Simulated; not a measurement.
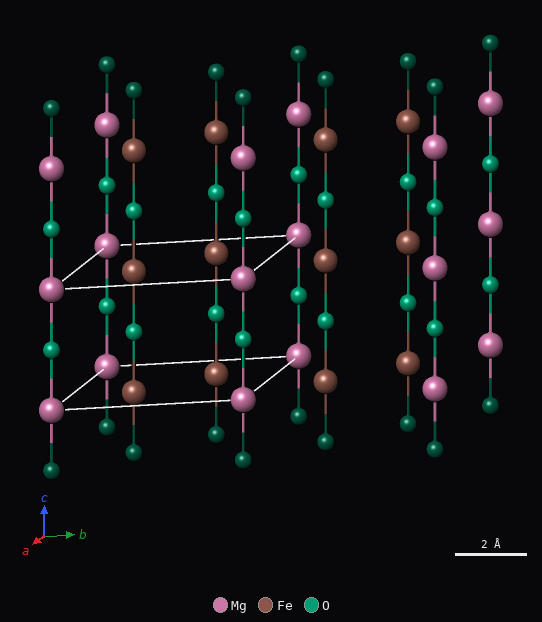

The structure as given in the input (ball-and-stick view of the cell of the calculation, repeated 1 × 2 × 2, seen slightly off an axis; neighbours outside the cell are drawn fainter). An atom can appear more than once, as a periodic image. Near neighbours in the periodic cell (some may lie outside the picture): Mg has 2 O at 1.76 Å; Fe has 2 O at 1.76 Å; O has 2 Fe at 1.76 Å; O has 2 Mg at 1.76 Å.

Geometry relaxation, with input and output: MgFe$_{2}$O$_{3}$ (part 1 of 2)

MgFe$_{2}$O$_{3}$ (6 atoms in the cell), computed with DFT PBE, scalar-relativistic, plane waves, PAW, spin-polarised.

The structure was made by a generator, so it may or may not be a known phase. Figures and captions count atoms from 1; the log counts them from 0 in places.

Log
```
Engine: dft, aarch64-unknown-linux-gnu
Pseudopotentials: kind: paw
Pseudopotential: Mg, paw, valence charge 10, recommended cutoff 420 eV (normal), Mg.paw
Pseudopotential: Fe, paw, valence charge 16, recommended cutoff 420 eV (normal), Fe.paw
Pseudopotential: O, paw, valence charge 6, recommended cutoff 420 eV (normal), O.paw
Functional definition: PBE
  parameter kappa = 0.804
  parameter beta = 0.06672455060314922
  exchange = pbe_x(kappa = kappa, mu = beta*pi^2/3)
  correlation = pbe_c(beta = beta)
Crystal: 6 atoms, lattice volume = 96.081 Å³
Basis set: ecut = 420 eV, 1835 PW (Γ), exchange–correlation on 80×80×48 points (8 copies of the dense FFT grid, shifted against one another)
Bands: 40, of which v1, the nominal top of the filled ones, is band 30 counted from 1 (29 counted from 0)
Symmetry: 24 space group operations
Space group: P6/mmm (ITA 191), of the structure as read, at distance tolerance 4.6e-5 Å
Magnetic group: BNS 191.233 (UNI 1463), of the structure as read, at distance tolerance 4.6e-5 Å
k-points: 28 of 216
Non-local potential: Mg, projectors of the file, l = 0: 3, l = 1: 2, l = 2: 1
Non-local potential: Fe, projectors of the file, l = 0: 3, l = 1: 2, l = 2: 3, l = 3: 1
Non-local potential: O, projectors of the file, l = 0: 2, l = 1: 2, l = 2: 1
PAW form: soft (Blöchl's): semilocal exchange-correlation on the pseudo side does not see the compensation charge
PAW one-centre angular grid: Mg, 110 points (default); XC on 64 Gauss nodes
PAW one-centre angular grid: Fe, 590 points (default); XC on 64 Gauss nodes
PAW one-centre angular grid: O, 110 points (default); XC on 64 Gauss nodes
Initial density: superposition of atomic densities (chi_scale 0.1, normalization cell, long waves kept (reshape's long-wave potential 0.01 eV rms))
Starting moments: Σ|m| = 5.76 μB on 2 of 6 sites
Initial wavefunctions: pseudopotential atomic-orbital guess
Functional: x = pbe(κ = 0.804, μ = 0.2195149727645171), c = pbe(β = 0.06672455060314922)
SCF iter   1: F=—  HF=-12591.612734 eV  |F-HF|=—  |Δ(HF+E_count)|=         —  Δρ=2.78e-1 (↑1.15e-1 ↓2.78e-1)  dr2=1.32e2  dr2_m=9.56e0  M=1.696 μB ∫|m|=2.021 μB  β_m=0.30  ethr=3.10e-3  ⟨swp⟩=5.7  Hψ=8628  notcnv=0  defer=15
preconditioner: auto → Kerker (q_TF=auto, 2.522 Å⁻¹)  [metal: Δε(μ)=0.013 eV  Ē_g=9.389 eV  σ=0.100 eV  W_gap=0.08  n_scr=26 (ndim 8)  ℏωp=22.7 eV  f_vac=0.000  D(μ)=4.76/eV (n_scr^D=44)]
spin=Collinear: Kerker preconditioning applied to the charge; magnetization (m = ρ↑ − ρ↓) channel mixes plain (no charge-response kernel on spin).
SCF iter   2: F=—  HF=-12589.842370 eV  |F-HF|=—  |Δ(HF+E_count)|=    1.77e0  Δρ=1.60e-1 (↑9.84e-2 ↓1.60e-1)  dr2=4.69e1  dr2_m=2.01e0  M=6.467 μB ∫|m|=6.543 μB  β_m=1.00  ethr=3.10e-3  ⟨swp⟩=4.0  Hψ=6136  notcnv=0  defer=155
SCF iter   3: F=—  HF=-12583.467250 eV  |F-HF|=—  |Δ(HF+E_count)|=    6.38e0  Δρ=7.51e-2 (↑4.36e-2 ↓7.51e-2)  dr2=9.57e0  dr2_m=9.18e-1  M=7.586 μB ∫|m|=7.621 μB  β_m=1.00  ethr=3.10e-3  ⟨swp⟩=3.2  Hψ=5121  notcnv=0  defer=130
SCF iter   4: F=—  HF=-12582.327360 eV  |F-HF|=—  |Δ(HF+E_count)|=    1.14e0  Δρ=2.75e-2 (↑2.71e-2 ↓2.75e-2)  dr2=6.22e-1  dr2_m=5.03e-1  M=6.593 μB ∫|m|=6.647 μB  β_m=0.30  ethr=3.10e-3  ⟨swp⟩=2.6  Hψ=4124  notcnv=0  defer=131
SCF iter   5: F=—  HF=-12583.148603 eV  |F-HF|=—  |Δ(HF+E_count)|=   8.21e-1  Δρ=7.10e-2 (↑2.97e-2 ↓7.10e-2)  dr2=5.09e0  dr2_m=1.39e0  M=5.620 μB ∫|m|=5.705 μB  β_m=0.30  ethr=1.04e-3  ⟨swp⟩=2.8  Hψ=4080  notcnv=0  defer=138
SCF iter   6: F=—  HF=-12583.054319 eV  |F-HF|=—  |Δ(HF+E_count)|=   9.43e-2  Δρ=1.43e-2 (↑1.11e-2 ↓1.43e-2)  dr2=6.96e-1  dr2_m=8.37e-3  M=6.779 μB ∫|m|=6.848 μB  β_m=1.00  ethr=1.04e-3  ⟨swp⟩=2.9  Hψ=4025  notcnv=0  defer=138
SCF iter   7: F=—  HF=-12583.161068 eV  |F-HF|=—  |Δ(HF+E_count)|=   1.07e-1  Δρ=1.80e-2 (↑1.01e-2 ↓1.80e-2)  dr2=7.14e-1  dr2_m=3.72e-2  M=7.027 μB ∫|m|=7.101 μB  β_m=1.00  ethr=1.04e-3  ⟨swp⟩=2.0  Hψ=3069  notcnv=0  defer=129
SCF iter   8: F=—  HF=-12583.139501 eV  |F-HF|=—  |Δ(HF+E_count)|=   2.16e-2  Δρ=8.09e-3 (↑8.09e-3 ↓3.85e-3)  dr2=1.37e-1  dr2_m=7.76e-3  M=6.953 μB ∫|m|=7.037 μB  β_m=0.30  ethr=1.04e-3  ⟨swp⟩=2.0  Hψ=2493  notcnv=0  defer=129
SCF iter   9: F=—  HF=-12583.182874 eV  |F-HF|=—  |Δ(HF+E_count)|=   4.34e-2  Δρ=5.21e-3 (↑5.21e-3 ↓1.84e-3)  dr2=4.50e-2  dr2_m=5.12e-3  M=6.954 μB ∫|m|=7.041 μB  β_m=0.30  ethr=2.28e-4  ⟨swp⟩=1.6  Hψ=2630  notcnv=0  defer=127
Mixer restart at iter 9: flushing history
spin-set hold released at iteration 9 (site moments contracting): the magnetisation degrees of freedom join the quasi-Newton model from the next iteration; the mixer history was flushed
SCF iter  10: F=—  HF=-12583.207481 eV  |F-HF|=—  |Δ(HF+E_count)|=   2.46e-2  Δρ=5.88e-3 (↑2.41e-3 ↓5.88e-3)  dr2=1.26e-2  dr2_m=1.33e-2  M=6.882 μB ∫|m|=6.976 μB  β_m=0.37  ethr=7.50e-5  ⟨swp⟩=2.0  Hψ=3117  notcnv=0  defer=127
SCF iter  11: F=—  HF=-12583.223133 eV  |F-HF|=—  |Δ(HF+E_count)|=   1.57e-2  Δρ=2.25e-3 (↑2.25e-3 ↓8.42e-4)  dr2=7.81e-3  dr2_m=1.33e-3  M=6.947 μB ∫|m|=7.044 μB  β_m=0.41  ethr=2.10e-5  ⟨swp⟩=2.3  Hψ=3411  notcnv=0  defer=127
SCF iter  12: F=—  HF=-12583.235782 eV  |F-HF|=—  |Δ(HF+E_count)|=   1.26e-2  Δρ=1.51e-3 (↑1.51e-3 ↓1.46e-3)  dr2=1.61e-3  dr2_m=1.61e-3  M=6.979 μB ∫|m|=7.085 μB  β_m=0.76  ethr=1.30e-5  ⟨swp⟩=2.0  Hψ=3666  notcnv=0  defer=128
SCF iter  13: F=—  HF=-12583.236859 eV  |F-HF|=—  |Δ(HF+E_count)|=   1.08e-3  Δρ=1.66e-3 (↑7.29e-4 ↓1.66e-3)  dr2=4.05e-3  dr2_m=6.21e-4  M=6.991 μB ∫|m|=7.103 μB  β_m=0.83  ethr=2.68e-6  ⟨swp⟩=2.0  Hψ=3704  notcnv=0  defer=128
SCF iter  14: F=—  HF=-12583.236612 eV  |F-HF|=—  |Δ(HF+E_count)|=   2.47e-4  Δρ=3.59e-4 (↑1.88e-4 ↓3.59e-4)  dr2=2.20e-4  dr2_m=1.20e-5  M=7.000 μB ∫|m|=7.116 μB  β_m=0.73  ethr=2.68e-6  ⟨swp⟩=1.8  Hψ=2816  notcnv=0  defer=127
SCF iter  15: F=—  HF=-12583.236579 eV  |F-HF|=—  |Δ(HF+E_count)|=   3.37e-5  Δρ=9.65e-5 (↑9.65e-5 ↓7.50e-5)  dr2=1.36e-5  dr2_m=4.49e-6  M=6.996 μB ∫|m|=7.112 μB  β_m=0.86  ethr=3.66e-7  ⟨swp⟩=2.5  Hψ=3328  notcnv=0  defer=127
SCF iter  16: F=—  HF=-12583.237830 eV  |F-HF|=—  |Δ(HF+E_count)|=   1.25e-3  Δρ=1.18e-4 (↑4.52e-5 ↓1.18e-4)  dr2=9.81e-6  dr2_m=4.09e-6  M=6.996 μB ∫|m|=7.113 μB  β_m=0.93  ethr=2.27e-8  ⟨swp⟩=2.1  Hψ=3758  notcnv=0  defer=127
SCF iter  17: F=—  HF=-12583.237830 eV  |F-HF|=—  |Δ(HF+E_count)|=   5.33e-7  Δρ=3.80e-5 (↑2.32e-5 ↓3.80e-5)  dr2=3.47e-6  dr2_m=6.53e-8  M=6.996 μB ∫|m|=7.113 μB  β_m=0.83  ethr=1.63e-8  ⟨swp⟩=1.5  Hψ=2329  notcnv=0  defer=127
SCF iter  18: F=-12583.237830 eV  HF=-12583.237830 eV  |F-HF|=2.44e-8  |Δ(HF+E_count)|=   3.36e-7  Δρ=4.48e-6 (↑3.14e-6 ↓4.48e-6)  dr2=7.03e-8  dr2_m=3.10e-9  M=6.996 μB ∫|m|=7.113 μB  ethr=1.67e-10  ⟨swp⟩=9.1  Hψ=9901  notcnv=0
SCF 1 converged in 18 iterations: F = -12583.237830 eV  dr2 = 7.03e-8
  greatest PAW one-centre occupation: 1.002 electrons in one spin orbital (limit 2), on the Fe atom at site 2 (counted from 0), in its partial waves of l = 1
relax step   1: F+E_penalty+E_count = -12583.23782994 eV  Δ(F+E_penalty+E_count) = +0.000e0 eV  max|allowed force component| = 9.264e-18 eV/Å  Δτ_max = 0.0000 Å  P = +0.578 GPa  Ω = 96.081 Å³  (18 SCF iters, dr2 threshold 1.00e-7 eV, accepted)
Crystal: 6 atoms, lattice volume = 97.991 Å³
Basis set: ecut = 420 eV, 1907 PW (Γ), exchange–correlation on 80×80×48 points (8 copies of the dense FFT grid, shifted against one another)
Initial density: handed on by an earlier stage of this run
Starting moments: Σ|m| = 5.76 μB on 2 of 6 sites; this step starts from the density that it was given
Initial wavefunctions: those handed on with the density
iter 1 solved again at ethr=3.87e-5 eV; its pass at ethr=3.10e-3 eV (dr2=2.32e-2 eV) is discarded
SCF iter   1: F=—  HF=-12583.237998 eV  |F-HF|=—  |Δ(HF+E_count)|=         —  Δρ=5.08e-3 (↑3.20e-3 ↓5.08e-3)  dr2=2.29e-2  dr2_m=1.14e-2  M=7.152 μB ∫|m|=7.267 μB  β_m=0.30  ethr=3.87e-5  ⟨swp⟩=1.3  Hψ=9574  notcnv=0
preconditioner: auto → Kerker (q_TF=auto, 2.514 Å⁻¹)  [metal: Δε(μ)=0.016 eV  Ē_g=9.150 eV  σ=0.100 eV  W_gap=0.09  n_scr=26 (ndim 8)  ℏωp=22.5 eV  f_vac=0.023  D(μ)=7.28/eV (n_scr^D=70)]
spin=Collinear: Kerker preconditioning applied to the charge; magnetization (m = ρ↑ − ρ↓) channel mixes plain (no charge-response kernel on spin).
SCF iter   2: F=—  HF=-12583.236443 eV  |F-HF|=—  |Δ(HF+E_count)|=   1.55e-3  Δρ=1.81e-3 (↑1.81e-3 ↓9.37e-4)  dr2=3.79e-3  dr2_m=4.61e-4  M=7.083 μB ∫|m|=7.201 μB  β_m=0.30  ethr=3.82e-5  ⟨swp⟩=1.2  Hψ=2250  notcnv=0
SCF iter   3: F=—  HF=-12583.236157 eV  |F-HF|=—  |Δ(HF+E_count)|=   2.86e-4  Δρ=1.60e-3 (↑9.89e-4 ↓1.60e-3)  dr2=2.53e-3  dr2_m=1.17e-3  M=7.103 μB ∫|m|=7.220 μB  β_m=0.37  ethr=6.31e-6  ⟨swp⟩=2.0  Hψ=2763  notcnv=0
SCF iter   4: F=—  HF=-12583.235962 eV  |F-HF|=—  |Δ(HF+E_count)|=   1.96e-4  Δρ=3.34e-4 (↑3.34e-4 ↓2.99e-4)  dr2=3.14e-4  dr2_m=3.76e-5  M=7.091 μB ∫|m|=7.207 μB  β_m=0.46  ethr=4.22e-6  ⟨swp⟩=1.0  Hψ=2240  notcnv=0
SCF iter   5: F=—  HF=-12583.235934 eV  |F-HF|=—  |Δ(HF+E_count)|=   2.78e-5  Δρ=2.72e-4 (↑1.77e-4 ↓2.72e-4)  dr2=1.10e-4  dr2_m=1.90e-5  M=7.086 μB ∫|m|=7.202 μB  β_m=0.63  ethr=5.23e-7  ⟨swp⟩=1.7  Hψ=2306  notcnv=0
SCF iter   6: F=—  HF=-12583.235932 eV  |F-HF|=—  |Δ(HF+E_count)|=   1.72e-6  Δρ=1.57e-4 (↑1.28e-4 ↓1.57e-4)  dr2=3.74e-5  dr2_m=1.11e-5  M=7.086 μB ∫|m|=7.202 μB  β_m=0.73  ethr=1.84e-7  ⟨swp⟩=2.0  Hψ=2910  notcnv=0
SCF iter   7: F=—  HF=-12583.235935 eV  |F-HF|=—  |Δ(HF+E_count)|=   2.68e-6  Δρ=4.66e-5 (↑4.35e-5 ↓4.66e-5)  dr2=3.71e-6  dr2_m=1.27e-6  M=7.085 μB ∫|m|=7.200 μB  β_m=0.87  ethr=6.23e-8  ⟨swp⟩=2.0  Hψ=2545  notcnv=0
SCF iter   8: F=—  HF=-12583.235937 eV  |F-HF|=—  |Δ(HF+E_count)|=   1.87e-6  Δρ=2.96e-5 (↑1.01e-5 ↓2.96e-5)  dr2=1.17e-6  dr2_m=1.30e-7  M=7.084 μB ∫|m|=7.200 μB  β_m=0.93  ethr=6.19e-9  ⟨swp⟩=2.1  Hψ=3167  notcnv=0
SCF iter   9: F=-12583.235936 eV  HF=-12583.235937 eV  |F-HF|=1.55e-7  |Δ(HF+E_count)|=   2.89e-8  Δρ=1.01e-5 (↑3.99e-6 ↓1.01e-5)  dr2=1.96e-7  dr2_m=1.51e-8  M=7.083 μB ∫|m|=7.199 μB  ethr=1.00e-9  ⟨swp⟩=5.0  Hψ=7772  notcnv=0
SCF 2 converged in 9 iterations: F = -12583.235936 eV  dr2 = 1.96e-7
relax step   2: F+E_penalty+E_count = -12583.23593644 eV  Δ(F+E_penalty+E_count) = +1.894e-3 eV  max|allowed force component| = 1.159e-17 eV/Å  Δτ_max = 0.0000 Å  P = +0.296 GPa  Ω = 97.991 Å³  energy of the carried Pulay correction = -4.721e-3 eV  (9 SCF iters, dr2 threshold 6.00e-7 eV, accepted)
Crystal: 6 atoms, lattice volume = 98.439 Å³
Basis set: ecut = 420 eV, 1931 PW (Γ), exchange–correlation on 80×80×48 points (8 copies of the dense FFT grid, shifted against one another)
iter 1 solved again at ethr=1.08e-6 eV; its pass at ethr=3.10e-3 eV (dr2=6.49e-4 eV) is discarded
SCF iter   1: F=—  HF=-12583.235194 eV  |F-HF|=—  |Δ(HF+E_count)|=         —  Δρ=9.25e-4 (↑8.14e-4 ↓9.25e-4)  dr2=6.57e-4  dr2_m=5.24e-4  M=7.122 μB ∫|m|=7.238 μB  β_m=0.30  ethr=1.08e-6  ⟨swp⟩=2.0  Hψ=9575  notcnv=0
preconditioner: auto → Kerker (q_TF=auto, 2.512 Å⁻¹)  [metal: Δε(μ)=0.007 eV  Ē_g=9.120 eV  σ=0.100 eV  W_gap=0.04  n_scr=26 (ndim 8)  ℏωp=22.5 eV  f_vac=0.022  D(μ)=7.24/eV (n_scr^D=70)]
spin=Collinear: Kerker preconditioning applied to the charge; magnetization (m = ρ↑ − ρ↓) channel mixes plain (no charge-response kernel on spin).
SCF iter   2: F=—  HF=-12583.235141 eV  |F-HF|=—  |Δ(HF+E_count)|=   5.34e-5  Δρ=4.55e-4 (↑4.55e-4 ↓3.28e-4)  dr2=1.11e-4  dr2_m=1.02e-4  M=7.112 μB ∫|m|=7.228 μB  β_m=0.39  ethr=1.08e-6  ⟨swp⟩=1.0  Hψ=2240  notcnv=0
SCF iter   3: F=—  HF=-12583.235143 eV  |F-HF|=—  |Δ(HF+E_count)|=   1.94e-6  Δρ=4.85e-4 (↑2.48e-4 ↓4.85e-4)  dr2=2.12e-4  dr2_m=9.48e-5  M=7.117 μB ∫|m|=7.233 μB  β_m=0.39  ethr=1.85e-7  ⟨swp⟩=2.3  Hψ=3306  notcnv=0
SCF iter   4: F=—  HF=-12583.235127 eV  |F-HF|=—  |Δ(HF+E_count)|=   1.59e-5  Δρ=1.16e-4 (↑1.16e-4 ↓1.03e-4)  dr2=4.18e-5  dr2_m=3.44e-6  M=7.113 μB ∫|m|=7.229 μB  β_m=0.38  ethr=1.85e-7  ⟨swp⟩=1.7  Hψ=2624  notcnv=0
SCF iter   5: F=—  HF=-12583.235123 eV  |F-HF|=—  |Δ(HF+E_count)|=   3.69e-6  Δρ=5.59e-5 (↑3.45e-5 ↓5.59e-5)  dr2=9.34e-6  dr2_m=3.73e-7  M=7.113 μB ∫|m|=7.229 μB  β_m=0.69  ethr=6.97e-8  ⟨swp⟩=1.0  Hψ=2243  notcnv=0
SCF iter   6: F=—  HF=-12583.235122 eV  |F-HF|=—  |Δ(HF+E_count)|=   7.06e-7  Δρ=3.65e-5 (↑2.91e-5 ↓3.65e-5)  dr2=1.60e-6  dr2_m=6.98e-7  M=7.113 μB ∫|m|=7.229 μB  β_m=0.84  ethr=1.56e-8  ⟨swp⟩=2.4  Hψ=3134  notcnv=0
SCF iter   7: F=-12583.235123 eV  HF=-12583.235123 eV  |F-HF|=1.39e-7  |Δ(HF+E_count)|=   2.38e-7  Δρ=9.39e-6 (↑6.46e-6 ↓9.39e-6)  dr2=2.99e-7  dr2_m=5.18e-9  M=7.113 μB ∫|m|=7.229 μB  ethr=1.00e-9  ⟨swp⟩=5.2  Hψ=8281  notcnv=0
SCF 3 converged in 7 iterations: F = -12583.235123 eV  dr2 = 2.99e-7
relax step   3: F+E_penalty+E_count = -12583.23512256 eV  Δ(F+E_penalty+E_count) = +8.139e-4 eV  max|allowed force component| = 2.274e-17 eV/Å  Δτ_max = 0.0000 Å  P = +0.055 GPa  Ω = 98.439 Å³  energy of the carried Pulay correction = -5.860e-3 eV  (7 SCF iters, dr2 threshold 6.00e-7 eV, accepted)
Initial wavefunctions: pseudopotential atomic-orbital guess (no wavefunctions were taken with the density)
iter 1 solved again at ethr=1.10e-7 eV; its pass at ethr=3.10e-3 eV (dr2=6.63e-5 eV) is discarded
SCF iter   1: F=—  HF=-12583.232779 eV  |F-HF|=—  |Δ(HF+E_count)|=         —  Δρ=4.27e-4 (↑4.27e-4 ↓2.40e-4)  dr2=2.28e-5  dr2_m=9.19e-6  M=7.113 μB ∫|m|=7.230 μB  β_m=0.30  ethr=1.10e-7  ⟨swp⟩=3.5  Hψ=14181  notcnv=0
preconditioner: auto → Kerker (q_TF=auto, 2.512 Å⁻¹)  [metal: Δε(μ)=0.004 eV  Ē_g=9.121 eV  σ=0.100 eV  W_gap=0.02  n_scr=26 (ndim 8)  ℏωp=22.5 eV  f_vac=0.020  D(μ)=7.22/eV (n_scr^D=70)]
spin=Collinear: Kerker preconditioning applied to the charge; magnetization (m = ρ↑ − ρ↓) channel mixes plain (no charge-response kernel on spin).
SCF iter   2: F=—  HF=-12583.237267 eV  |F-HF|=—  |Δ(HF+E_count)|=   4.49e-3  Δρ=2.96e-4 (↑2.96e-4 ↓1.69e-4)  dr2=7.95e-6  dr2_m=4.85e-6  M=7.112 μB ∫|m|=7.229 μB  β_m=0.43  ethr=3.80e-8  ⟨swp⟩=2.0  Hψ=3119  notcnv=0
SCF iter   3: F=—  HF=-12583.240220 eV  |F-HF|=—  |Δ(HF+E_count)|=   2.95e-3  Δρ=1.73e-4 (↑1.73e-4 ↓1.00e-4)  dr2=3.58e-6  dr2_m=1.48e-6  M=7.113 μB ∫|m|=7.229 μB  β_m=0.58  ethr=1.32e-8  ⟨swp⟩=2.0  Hψ=2893  notcnv=0
SCF iter   4: F=—  HF=-12583.241576 eV  |F-HF|=—  |Δ(HF+E_count)|=   1.36e-3  Δρ=5.33e-5 (↑5.33e-5 ↓5.06e-5)  dr2=3.05e-6  dr2_m=3.14e-7  M=7.112 μB ∫|m|=7.229 μB  β_m=0.54  ethr=5.96e-9  ⟨swp⟩=2.1  Hψ=3374  notcnv=0
SCF iter   5: F=—  HF=-12583.241701 eV  |F-HF|=—  |Δ(HF+E_count)|=   1.25e-4  Δρ=1.98e-5 (↑1.36e-5 ↓1.98e-5)  dr2=4.46e-7  dr2_m=1.37e-7  M=7.113 μB ∫|m|=7.229 μB  β_m=0.49  ethr=5.08e-9  ⟨swp⟩=2.2  Hψ=2848  notcnv=0
SCF iter   6: F=—  HF=-12583.241703 eV  |F-HF|=—  |Δ(HF+E_count)|=   1.63e-6  Δρ=1.32e-5 (↑4.51e-6 ↓1.32e-5)  dr2=2.13e-7  dr2_m=4.41e-8  M=7.113 μB ∫|m|=7.229 μB  β_m=0.75  ethr=7.43e-10  ⟨swp⟩=1.0  Hψ=2241  notcnv=0
SCF iter   7: F=—  HF=-12583.241703 eV  |F-HF|=—  |Δ(HF+E_count)|=   4.30e-7  Δρ=2.83e-6 (↑2.83e-6 ↓2.52e-6)  dr2=2.70e-8  dr2_m=1.41e-9  M=7.113 μB ∫|m|=7.229 μB  β_m=0.87  ethr=3.54e-10  ⟨swp⟩=2.0  Hψ=3632  notcnv=0
SCF iter   8: F=-12583.241703 eV  HF=-12583.241703 eV  |F-HF|=1.91e-10  |Δ(HF+E_count)|=   2.65e-8  Δρ=1.44e-6 (↑8.65e-7 ↓1.44e-6)  dr2=3.68e-9  dr2_m=3.82e-10  M=7.113 μB ∫|m|=7.229 μB  ethr=6.40e-12  ⟨swp⟩=2.4  Hψ=7384  notcnv=0
SCF 4 converged in 8 iterations: F = -12583.241703 eV  dr2 = 3.68e-9
relax step   4: F+E_penalty+E_count = -12583.24170301 eV  Δ(F+E_penalty+E_count) = -6.580e-3 eV  max|allowed force component| = 2.313e-17 eV/Å  Δτ_max = 0.0000 Å  P = +0.172 GPa  Ω = 98.439 Å³  stress off target by 2.55e-1 GPa  SCF on the basis re-selected at this cell (its energy is not comparable with the rows above)  (8 SCF iters)
```

Cost: a run of the PBE cell relaxation behind this (6 atoms in its input) took 64 s of wall time on one thread of Arm Neoverse V2, with a peak memory of 0.47 GiB. Launch command: `dft run input.yaml --threads 1 --pin off --max-ram 2560MiB --backend cpu --events-out ev --progress --plain --runs-dir out`. The host was shared with other jobs. The program was a development build.
